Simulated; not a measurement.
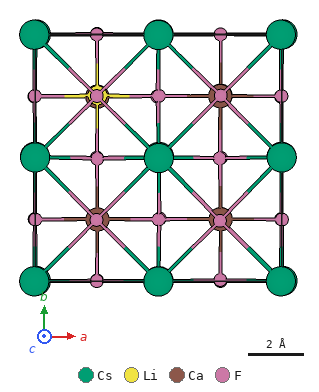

A defect cell of composition Cs8Li2Ca6F24, before the relaxation. Style: ball-and-stick. Shown: the cell of the calculation, along the c axis.

All numbers below come from an electronic-structure code, DFT, PBEsol, PAW, plane waves.

Input file:
```yaml
crystal:
  lattice:
    - [8.988828, 0.000000, 0.000000]
    - [0.000000, 8.988828, 0.000000]
    - [0.000000, 0.000000, 8.988828]
  atoms:
    - { symbol: Cs, position: [0.995570, 0.999109, 0.001806] }
    - { symbol: Cs, position: [0.001961, 0.000557, 0.503997] }
    - { symbol: Cs, position: [0.999165, 0.501300, 0.001023] }
    - { symbol: Cs, position: [0.998709, 0.503914, 0.497748] }
    - { symbol: Cs, position: [0.498831, 0.997979, 0.999895] }
    - { symbol: Cs, position: [0.500006, 0.999823, 0.499282] }
    - { symbol: Cs, position: [0.500696, 0.498667, 0.998538] }
    - { symbol: Cs, position: [0.501439, 0.503575, 0.500379] }
    - { symbol: Li, position: [0.251698, 0.252252, 0.249506], spin: 0.143 }
    - { symbol: Li, position: [0.252029, 0.753306, 0.749906], spin: 0.143 }
    - { symbol: Ca, position: [0.252023, 0.249997, 0.751066] }
    - { symbol: Ca, position: [0.251343, 0.747846, 0.257153] }
    - { symbol: Ca, position: [0.751706, 0.251430, 0.248005] }
    - { symbol: Ca, position: [0.751661, 0.250709, 0.748898] }
    - { symbol: Ca, position: [0.751339, 0.751698, 0.251858] }
    - { symbol: Ca, position: [0.749712, 0.749957, 0.750708] }
    - { symbol: F, position: [0.248041, 0.248043, 0.998291], spin: 0.143 }
    - { symbol: F, position: [0.250154, 0.250134, 0.503095], spin: 0.143 }
    - { symbol: F, position: [0.249465, 0.750433, 0.999598], spin: 0.143 }
    - { symbol: F, position: [0.251074, 0.747889, 0.499655], spin: 0.143 }
    - { symbol: F, position: [0.748689, 0.244403, 0.997431] }
    - { symbol: F, position: [0.750433, 0.248377, 0.501664] }
    - { symbol: F, position: [0.752166, 0.752141, 0.998664] }
    - { symbol: F, position: [0.749077, 0.748754, 0.500331] }
    - { symbol: F, position: [0.997062, 0.251112, 0.245653], spin: 0.143 }
    - { symbol: F, position: [0.000102, 0.249539, 0.752533] }
    - { symbol: F, position: [0.996033, 0.748728, 0.249992] }
    - { symbol: F, position: [0.998202, 0.750200, 0.749586], spin: 0.143 }
    - { symbol: F, position: [0.504172, 0.253265, 0.249554], spin: 0.143 }
    - { symbol: F, position: [0.499815, 0.249651, 0.747615] }
    - { symbol: F, position: [0.494633, 0.748905, 0.246530] }
    - { symbol: F, position: [0.500883, 0.750848, 0.750466], spin: 0.143 }
    - { symbol: F, position: [0.249863, 0.002503, 0.252991], spin: 0.143 }
    - { symbol: F, position: [0.249076, 0.999759, 0.749853], spin: 0.143 }
    - { symbol: F, position: [0.249458, 0.500427, 0.252051], spin: 0.143 }
    - { symbol: F, position: [0.250943, 0.495927, 0.748087], spin: 0.143 }
    - { symbol: F, position: [0.751084, 0.000334, 0.245827] }
    - { symbol: F, position: [0.750241, 0.004460, 0.753009] }
    - { symbol: F, position: [0.752397, 0.499708, 0.248805] }
    - { symbol: F, position: [0.747586, 0.497283, 0.746998] }
  symmetry: { detect: false }
kpoints:
  mp_grid: { grid: [1, 1, 1], shift: [0.25, 0.25, 0.25] }
hamiltonian:
  xc: pbesol
magnetization:
  spin_polarized: true
scf:
  occupations: { method: fermi_dirac, width: 0.01 }
relax:
  f_tol: 0.03
  max_steps: 80
  escape_saddle: false
  adjacent_minimum: "off"
output:
  forces: true
  eigenvalues: true
  populations: true
```

Run as
```bash
dft run in.yaml --threads 8 --pin off --max-ram 15200MiB --runs-dir r --events-out ev --progress --plain
```

Q: What does the optimiser find from here?

A: After 3 accepted moves (4 points after the start) the energy has fallen by 0.229 eV per cell of the calculation. Largest force component: 0.46 eV/Å at the start, 0.023 eV/Å at the end. 1 step only repeated the SCF at the same geometry. Cs1 moves most: 0.12 Å roughly along +a. Largest moves by element: Cs 0.12 Å, F 0.10 Å, Ca 0.07 Å, Li 0.02 Å. The cell doesn't change. Some distances before and after: Cs1–F37 3.105 → 3.240 Å, Cs1–F23 3.117 → 3.234 Å, Cs1–F21 3.129 → 3.246 Å, Cs3–F36 3.208 → 3.099 Å. Bond angles that change, for instance: Cs4–F20–Cs8 91.7° → 87.3°, F27–Ca12–F31 175.9° → 179.9°, Cs5–F31–Ca12 92.6° → 88.7°. Cost: 58 s on 8 threads of Intel(R) Xeon(R) Platinum 8488C, peak memory 1.9 GiB.

The structure at the end:

```
CELL_PARAMETERS angstrom
8.98883 0.00000 0.00000
0.00000 8.98883 0.00000
0.00000 0.00000 8.98883
ATOMIC_POSITIONS crystal
Cs 0.00919 0.99970 0.00002
Cs 0.01105 0.00015 0.49985
Cs 0.01148 0.50040 0.99968
Cs 0.01001 0.49988 0.49998
Cs 0.49074 0.00044 0.00069
Cs 0.48910 0.00041 0.49974
Cs 0.48878 0.50004 0.99996
Cs 0.49009 0.50026 0.50041
Li 0.25053 0.25069 0.24885
Li 0.25161 0.75392 0.74962
Ca 0.24999 0.24890 0.75039
Ca 0.25015 0.75020 0.24983
Ca 0.74982 0.25020 0.24996
Ca 0.74996 0.25001 0.75003
Ca 0.75004 0.75011 0.25001
Ca 0.74940 0.75000 0.75001
F 0.25026 0.25057 0.00296
F 0.24949 0.24876 0.49788
F 0.24975 0.74969 0.99734
F 0.25046 0.75151 0.50198
F 0.74914 0.25020 0.00012
F 0.75052 0.24966 0.49986
F 0.75046 0.74967 0.99981
F 0.74905 0.75021 0.50018
F 0.00599 0.25016 0.24948
F 0.00107 0.24990 0.75067
F 0.00139 0.75040 0.25028
F 0.00553 0.74995 0.74936
F 0.49344 0.25083 0.25052
F 0.49886 0.24921 0.74957
F 0.49877 0.74981 0.24916
F 0.49296 0.75084 0.75036
F 0.25014 0.00265 0.25068
F 0.24982 0.99621 0.74907
F 0.24974 0.49783 0.24892
F 0.25025 0.50126 0.75105
F 0.74960 0.00032 0.25013
F 0.75026 0.99985 0.74978
F 0.75047 0.49999 0.24992
F 0.74918 0.50014 0.74991
```

After the run, drawn alike:

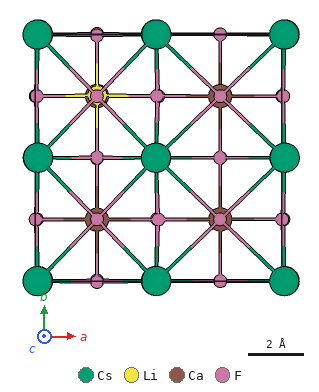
